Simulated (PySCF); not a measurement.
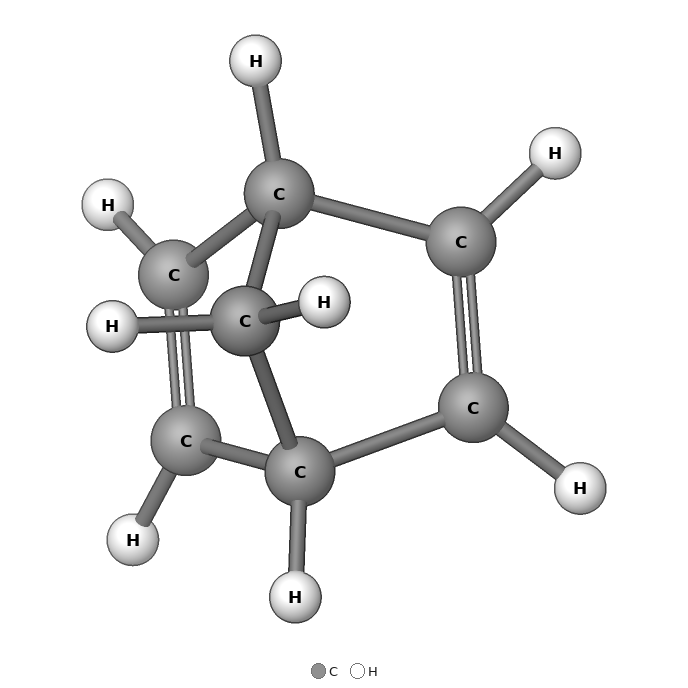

The geometry was computed by an optimisation with GFN2-xTB. No frequency run is at hand to confirm it as a minimum. Method: B3LYP/def2-SVPD, gas phase (PySCF 2.14.0). Excitations: vertical, linear response.

Question: Give the mean static polarisability at this level.

Answer: 71.2 bohr³.

Question: Give the HOMO energy (Kohn–Sham orbital) at this level.

Answer: −6.20 eV.

Question: Give the lowest vertical singlet excitation at this level.

Answer: 4.83 eV.

Question: Estimate the brightest of the 8 lowest singlets.

Answer: 6.80 eV.

Cost: the TDDFT B3LYP/def2-SVPD run behind this (15 atoms in its input) took 30 s of wall time on one thread (processor not recorded).
